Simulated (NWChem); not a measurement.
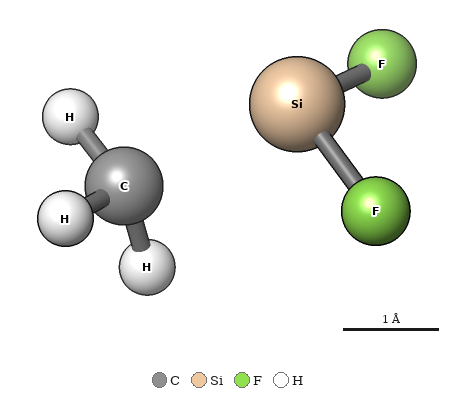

**Figure 1.** The structure (ball-and-stick view, seen at a tilt). Sticks are drawn by distance; a stretched bond gets none, so the picture shows separate pieces. Bond lengths as drawn: C–H 1.09 Å and F–Si 1.60 Å.

Single-point calculation of CH$_{3}$F$_{2}$Si

The run: single-point calculation of CH$_{3}$F$_{2}$Si, multiplicity 2. Method and program: B3LYP/6-31G*, UKS (NWChem 7.3.0).

A bond length was changed on purpose from its optimised value.

Input
```
echo
start job
title "CH3F2Si"
memory total 2200 mb

geometry units angstrom noautosym nocenter noautoz
   C    -0.433116    0.956941   -0.243878
   Si    0.785100   -0.790400   -0.045500
   F     1.077400   -1.037600    1.505800
   F    -0.050900   -2.056800   -0.546000
   H    -0.698116    1.121741   -1.289378
   H     0.093784    1.835641    0.131422
   H    -1.348716    0.814241    0.338322
end

basis "ao basis"
   C library 6-31G*
   Si library 6-31G*
   F library 6-31G*
   H library 6-31G*
end

dft
   xc b3lyp
   mult 2
   grid xfine
   convergence energy 1e-08
   iterations 100
   mulliken
   noprint "final vectors analysis"
end

task dft energy
```

Launch command:
```bash
nwchem job.nw > job.out
```

Output
```
============================== echo of input deck ==============================
echo
start job
title "CH3F2Si"
memory total 2200 mb

geometry units angstrom noautosym nocenter noautoz
   C    -0.433116    0.956941   -0.243878
   Si    0.785100   -0.790400   -0.045500
   F     1.077400   -1.037600    1.505800
   F    -0.050900   -2.056800   -0.546000
   H    -0.698116    1.121741   -1.289378
   H     0.093784    1.835641    0.131422
   H    -1.348716    0.814241    0.338322
end

basis "ao basis"
   C library 6-31G*
   Si library 6-31G*
   F library 6-31G*
   H library 6-31G*
end

dft
   xc b3lyp
   mult 2
   grid xfine
   convergence energy 1e-08
   iterations 100
   mulliken
   noprint "final vectors analysis"
end

task dft energy
================================================================================

             Northwest Computational Chemistry Package (NWChem) 7.3.0
             --------------------------------------------------------

           Job information
           ---------------

    nwchem branch   = 7.3.0
    use scalapack   = T
    input           = job.nw
    prefix          = job.
    data base       = ./job.db
    status          = startup
    nproc           =        1

           Memory information
           ------------------

    heap     =     72089594 doubles =      550.0 Mbytes
    stack    =     72089599 doubles =      550.0 Mbytes
    global   =    144179200 doubles =     1100.0 Mbytes (distinct from heap & stack)
    total    =    288358393 doubles =     2200.0 Mbytes
    verify   = yes
    hardfail = no

           Directory information
           ---------------------

  0 permanent = .
  0 scratch   = .

                                NWChem Input Module
                                -------------------

                                      CH3F2Si
                                      -------

 Scaling coordinates for geometry "geometry" by  1.889725989
 (inverse scale =  0.529177249)

                             Geometry "geometry" -> ""
                             -------------------------

 Output coordinates in angstroms (scale by  1.889725989 to convert to a.u.)

  No.       Tag          Charge          X              Y              Z
 ---- ---------------- ---------- -------------- -------------- --------------
    1 C                    6.0000    -0.43311600     0.95694100    -0.24387800
    2 Si                  14.0000     0.78510000    -0.79040000    -0.04550000
    3 F                    9.0000     1.07740000    -1.03760000     1.50580000
    4 F                    9.0000    -0.05090000    -2.05680000    -0.54600000
    5 H                    1.0000    -0.69811600     1.12174100    -1.28937800
    6 H                    1.0000     0.09378400     1.83564100     0.13142200
    7 H                    1.0000    -1.34871600     0.81424100     0.33832200

      Atomic Mass
      -----------

      C                 12.000000
      Si                27.976930
      F                 18.998400
      H                  1.007825

 Effective nuclear repulsion energy (a.u.)     165.7276939649

            Nuclear Dipole moment (a.u.)
            ----------------------------
        X                 Y               Z
 ---------------- ---------------- ----------------
    29.6274188462   -55.5615931251    10.8060163410

            XYZ format geometry
            -------------------
     7
 geometry
 C                    -0.43311600     0.95694100    -0.24387800
 Si                    0.78510000    -0.79040000    -0.04550000
 F                     1.07740000    -1.03760000     1.50580000
 F                    -0.05090000    -2.05680000    -0.54600000
 H                    -0.69811600     1.12174100    -1.28937800
 H                     0.09378400     1.83564100     0.13142200
 H                    -1.34871600     0.81424100     0.33832200

 ==============================================================================
                                internuclear distances
 ------------------------------------------------------------------------------
       center one      |      center two      | atomic units |  angstroms
 ------------------------------------------------------------------------------
    3 F                |   2 Si               |     3.01947  |     1.59784
    4 F                |   2 Si               |     3.01952  |     1.59786
    5 H                |   1 C                |     2.06184  |     1.09108
    6 H                |   1 C                |     2.06196  |     1.09114
    7 H                |   1 C                |     2.06806  |     1.09437
 ------------------------------------------------------------------------------
                         number of included internuclear distances:          5
 ==============================================================================

 ==============================================================================
                                 internuclear angles
 ------------------------------------------------------------------------------
        center 1       |       center 2       |       center 3       |  degrees
 ------------------------------------------------------------------------------
    5 H                |   1 C                |   6 H                |   108.98
    5 H                |   1 C                |   7 H                |   109.04
    6 H                |   1 C                |   7 H                |   109.03
    3 F                |   2 Si               |   4 F                |   106.09
 ------------------------------------------------------------------------------
                            number of included internuclear angles:          4
 ==============================================================================

                      Basis "ao basis" -> "" (cartesian)
                      -----
  [basis functions not shown]

 Summary of "ao basis" -> "" (cartesian)
 ------------------------------------------------------------------------------
       Tag                 Description            Shells   Functions and Types
 ---------------- ------------------------------  ------  ---------------------
 C                           6-31G*                  6       15   3s2p1d
 Si                          6-31G*                  8       19   4s3p1d
 F                           6-31G*                  6       15   3s2p1d
 H                           6-31G*                  2        2   2s

                                 NWChem DFT Module
                                 -----------------

                                      CH3F2Si

 Summary of "ao basis" -> "ao basis" (cartesian)
 ------------------------------------------------------------------------------
       Tag                 Description            Shells   Functions and Types
 ---------------- ------------------------------  ------  ---------------------
 C                           6-31G*                  6       15   3s2p1d
 Si                          6-31G*                  8       19   4s3p1d
 F                           6-31G*                  6       15   3s2p1d
 H                           6-31G*                  2        2   2s

  Caching 1-el integrals
  itol2e modified to match energy
  convergence criterion.
  tol_rho modified to match energy
  convergence criterion.

            General Information
            -------------------
          SCF calculation type: DFT
          Wavefunction type:  spin polarized.
          No. of atoms     :     7
          No. of electrons :    41
           Alpha electrons :    21
            Beta electrons :    20
          Charge           :     0
          Spin multiplicity:     2
          Use of symmetry is: off; symmetry adaption is: off
          Maximum number of iterations: 100
          AO basis - number of functions:    70
                     number of shells:    32
          Convergence on energy requested:  1.00D-08
          Convergence on density requested:  1.00D-05
          Convergence on gradient requested:  5.00D-04

              XC Information
              --------------
                         B3LYP Method XC Potential
                     Hartree-Fock (Exact) Exchange  0.200
                        Slater Exchange Functional  0.800 local
                    Becke 1988 Exchange Functional  0.720 non-local
              Lee-Yang-Parr Correlation Functional  0.810
                  VWN I RPA Correlation Functional  0.190 local

             Grid Information
             ----------------
          Grid used for XC integration:  xfine
          Radial quadrature: Mura-Knowles
          Angular quadrature: Lebedev.
          Tag              B.-S. Rad. Rad. Pts. Rad. Cut. Ang. Pts.
          ---              ---------- --------- --------- ---------
          C                   0.70      100           9.0      1454
          Si                  1.10      125           9.0      1454
          F                   0.50      100          10.0      1454
          H                   0.35      100          10.0      1202
          Grid pruning is: on
          Number of quadrature shells:   725
          Spatial weights used:  Erf1

          Convergence Information
          -----------------------
          Convergence aids based upon iterative change in
          total energy or number of iterations.
          Levelshifting, if invoked, occurs when the
          HOMO/LUMO gap drops below (HL_TOL):  1.00D-02
          DIIS, if invoked, will attempt to extrapolate
          using up to (NFOCK): 10 stored Fock matrices.

                    Damping( 0%)  Levelshifting(0.5)       DIIS
                  --------------- ------------------- ---------------
          dE  on:    start            ASAP                start
          dE off:    2 iters        100 iters           100 iters

      Screening Tolerance Information
      -------------------------------
          Density screening/tol_rho:  1.00D-11
          AO Gaussian exp screening on grid/accAOfunc:  18
          CD Gaussian exp screening on grid/accCDfunc:  20
          XC Gaussian exp screening on grid/accXCfunc:  20
          Schwarz screening/accCoul:  1.00D-09

      Superposition of Atomic Density Guess
      -------------------------------------

 Sum of atomic energies:        -526.71692333

      Non-variational initial energy
      ------------------------------

 Total energy =    -527.561502
 1-e energy   =   -1060.482179
 2-e energy   =     367.192983
 HOMO         =      -0.153453
 LUMO         =       0.106491

   Time after variat. SCF:      0.2

     ---------------------------------------------
      Total Density - Mulliken Population Analysis
     ---------------------------------------------

    Atom       Charge   Shell Charges
 -----------   ------   -------------------------------------------------------
    1 C    6     6.91   2.00  0.71  1.98  0.75  1.43  0.03
    2 Si  14    12.66   2.00  2.00  5.97  0.90  0.84  0.51  0.28  0.17
    3 F    9     9.58   2.00  1.00  3.47  0.82  2.18  0.11
    4 F    9     9.58   2.00  1.00  3.47  0.82  2.18  0.11
    5 H    1     0.76   0.46  0.30
    6 H    1     0.76   0.46  0.30
    7 H    1     0.76   0.46  0.30

     --------------------------------------------
      Spin Density - Mulliken Population Analysis
     --------------------------------------------

    Atom       Charge   Shell Charges
 -----------   ------   -------------------------------------------------------
    1 C    6     0.24   0.00  0.01  0.13  0.01  0.09 -0.00
    2 Si  14     0.68   0.00  0.00  0.00  0.12  0.20  0.22  0.12  0.02
    3 F    9     0.03   0.00  0.00  0.03 -0.00  0.00  0.00
    4 F    9     0.03   0.00  0.00  0.03 -0.00  0.00  0.00
    5 H    1     0.00   0.00  0.00
    6 H    1     0.00   0.00  0.00
    7 H    1     0.02   0.01  0.01
   Time prior to 1st pass:      0.2

 Grid_pts file          = ./job.gridpts.0
 Record size in doubles =  12289        No. of grid_pts per rec  =   3070
 Max. records in memory =    379        Max. recs in file   = *********

           Memory utilization after 1st SCF pass:
           Heap Space remaining (MW):       33.87            33874162
          Stack Space remaining (MW):       72.09            72088788

   convergence    iter        energy       DeltaE   RMS-Dens  Diis-err    time
 ---------------- ----- ----------------- --------- --------- ---------  ------
 d= 0,ls=0.0,diis     1   -529.0664255816 -6.95D+02  1.13D-02  2.03D-01     2.0
                                                     1.00D-02  1.99D-01
 d= 0,ls=0.0,diis     2   -529.0123901460  5.40D-02  5.24D-03  4.13D-01     3.5
                                                     5.17D-03  4.09D-01
 d= 0,ls=0.0,diis     3   -529.1509698940 -1.39D-01  7.71D-04  5.85D-03     5.1
                                                     8.07D-04  5.94D-03
 d= 0,ls=0.0,diis     4   -529.1526330242 -1.66D-03  4.65D-04  6.14D-04     6.6
                                                     3.43D-04  5.47D-04
 d= 0,ls=0.0,diis     5   -529.1529204315 -2.87D-04  1.01D-04  9.62D-05     8.5
                                                     1.20D-04  9.54D-05
  Resetting Diis
 d= 0,ls=0.0,diis     6   -529.1529773485 -5.69D-05  4.84D-05  3.58D-06    10.4
                                                     3.51D-05  2.97D-06
 d= 0,ls=0.0,diis     7   -529.1529803819 -3.03D-06  1.80D-05  2.02D-07    12.4
                                                     7.61D-06  1.20D-07
 d= 0,ls=0.0,diis     8   -529.1529805575 -1.76D-07  3.41D-06  8.46D-08    14.4
                                                     6.13D-06  1.24D-07
 d= 0,ls=0.0,diis     9   -529.1529806241 -6.66D-08  3.38D-06  3.10D-08    16.3
                                                     1.90D-06  1.47D-08
 d= 0,ls=0.0,diis    10   -529.1529806437 -1.96D-08  2.26D-06  2.58D-09    18.2
                                                     1.69D-06  3.03D-09
 d= 0,ls=0.0,diis    11   -529.1529806479 -4.24D-09  2.08D-07  5.63D-10    20.1
                                                     2.67D-07  6.10D-10

         Total DFT energy =     -529.152980647932
      One electron energy =    -1062.966711008801
           Coulomb energy =      416.547464167637
    Exchange-Corr. energy =      -48.461427771716
 Nuclear repulsion energy =      165.727693964948

 Numeric. integr. density =       40.999999993632

     Total iterative time =     19.9s

     ---------------------------------------------
      Total Density - Mulliken Population Analysis
     ---------------------------------------------

    Atom       Charge   Shell Charges
 -----------   ------   -------------------------------------------------------
    1 C    6     6.69   1.99  0.67  2.06  0.74  1.21  0.02
    2 Si  14    13.14   2.00  1.99  5.96  1.07  1.29  0.35  0.30  0.17
    3 F    9     9.36   1.99  0.95  3.32  0.92  2.10  0.07
    4 F    9     9.36   1.99  0.95  3.32  0.92  2.10  0.07
    5 H    1     0.82   0.52  0.30
    6 H    1     0.82   0.52  0.30
    7 H    1     0.82   0.52  0.30

     --------------------------------------------
      Spin Density - Mulliken Population Analysis
     --------------------------------------------

    Atom       Charge   Shell Charges
 -----------   ------   -------------------------------------------------------
    1 C    6     0.23   0.00  0.02  0.13  0.02  0.07 -0.00
    2 Si  14     0.69   0.00  0.00  0.00  0.11  0.30  0.17  0.09  0.02
    3 F    9     0.04  -0.00  0.00  0.05 -0.00 -0.00  0.00
    4 F    9     0.04  -0.00  0.00  0.05 -0.00 -0.00  0.00
    5 H    1    -0.01  -0.00 -0.00
    6 H    1    -0.01  -0.00 -0.00
    7 H    1     0.01   0.00  0.00

     -------------------------------------------
      Total Density - Lowdin Population Analysis
     -------------------------------------------

    Atom       Charge   Shell Charges
 -----------   ------   -------------------------------------------------------
    1 C    6     6.63   1.98  0.37  1.87  0.38  1.56  0.48
    2 Si  14    13.25   2.00  1.97  5.87  0.43  1.24  0.38  0.55  0.81
    3 F    9     9.31   1.98  0.86  3.19  0.53  2.25  0.51
    4 F    9     9.32   1.98  0.86  3.20  0.53  2.25  0.51
    5 H    1     0.82   0.48  0.35
    6 H    1     0.83   0.48  0.35
    7 H    1     0.83   0.48  0.35

     ------------------------------------------
      Spin Density - Lowdin Population Analysis
     ------------------------------------------

    Atom       Charge   Shell Charges
 -----------   ------   -------------------------------------------------------
    1 C    6     0.21   0.00  0.01  0.13  0.00  0.05  0.01
    2 Si  14     0.67   0.00  0.01  0.01  0.06  0.27  0.11  0.13  0.09
    3 F    9     0.06   0.00  0.00  0.05 -0.00  0.01  0.00
    4 F    9     0.06   0.00  0.00  0.05 -0.00  0.01  0.00
    5 H    1    -0.00  -0.00 -0.00
    6 H    1    -0.00  -0.00 -0.00
    7 H    1     0.01   0.01  0.00

   alpha - beta orbital overlaps
   -----------------------------

   alpha      1      2      3      4      5      6      7      8      9     10
    beta      1      2      3      4      5      8      6      7      9     10
 overlap   1.000  1.000  1.000  1.000  1.000  0.982  1.000  0.982  1.000  1.000

   alpha     11     12     13     14     15     16     17     18     19     20
    beta     11     12     13     15     14     16     17     18     19     20
 overlap   1.000  0.995  0.996  0.992  0.996  0.961  0.962  0.999  0.999  0.991

   alpha     21     22     23     24     25     26     27     28     29     30
    beta     21     22     23     24     25     26     27     28     29     30
 overlap   0.989  0.999  0.827  0.823  0.990  1.000  0.999  0.987  0.993  0.998

   alpha     31     32     33     34     35     36     37     38     39     40
    beta     31     32     33     34     35     36     37     38     39     40
 overlap   0.997  0.996  0.996  0.972  0.967  0.994  0.998  0.996  1.000  1.000

   alpha     41     42     43     44     45     46     47     48     49     50
    beta     41     42     43     44     45     46     47     48     49     50
 overlap   0.999  1.000  1.000  0.994  0.999  0.994  0.999  1.000  0.999  1.000

   alpha     51     52     53     54     55     56     57     58     59     60
    beta     51     52     53     54     55     57     56     58     60     59
 overlap   0.999  1.000  0.999  1.000  0.999  0.999  0.998  0.999  0.993  1.000

   alpha     61     62     63     64     65     66     67     68     69     70
    beta     61     62     63     64     65     66     67     68     69     70
 overlap   0.993  1.000  1.000  1.000  1.000  1.000  1.000  1.000  1.000  1.000

     --------------------------
     Expectation value of S2:
     --------------------------
      <S2> =      0.7533 (Exact =     0.7500)

 center of mass
 --------------
 x =   0.80026411 y =  -1.53089854 z =   0.30817899

 moments of inertia (a.u.)
 ------------------
         466.502289403751          55.418867522879         -94.576313088641
          55.418867522879         280.587690178840           1.351098253440
         -94.576313088641           1.351098253440         395.932356179604

     Multipole analysis of the density
     ---------------------------------

     L   x y z        total         alpha         beta         nuclear
     -   - - -        -----         -----         ----         -------
     0   0 0 0     -0.000000    -21.000000    -20.000000     41.000000

     1   1 0 0     -0.035683    -15.811287    -13.851815     29.627419
     1   0 1 0      0.615872     28.583584     27.593881    -55.561593
     1   0 0 1     -0.286207     -5.247113     -5.845110     10.806016

     2   2 0 0    -21.170872    -54.596471    -47.068031     80.493630
     2   1 1 0     -0.283082     40.933577     37.355701    -78.572360
     2   1 0 1     -1.072786    -27.404210    -28.809664     55.141087
     2   0 2 0    -23.356952   -133.957530   -129.713823    240.314401
     2   0 1 1      0.137427     10.011987     10.769951    -20.644511
     2   0 0 2    -22.852532    -57.640900    -55.452492     90.240860

 Task  times  cpu:       20.1s     wall:       20.1s
 Total times  cpu:       20.1s     wall:       20.1s
```

Results in brief

- outcome: converged
- total energy: −529.152981 hartree
- basis functions: 70
- ⟨S²⟩: 0.753
- dipole moment: 1.73 D
- hardware: 1 thread of AMD EPYC (Zen 5), 16 GiB of memory available, shared host
- wall time: 21 s
- peak memory: 0.13 GiB
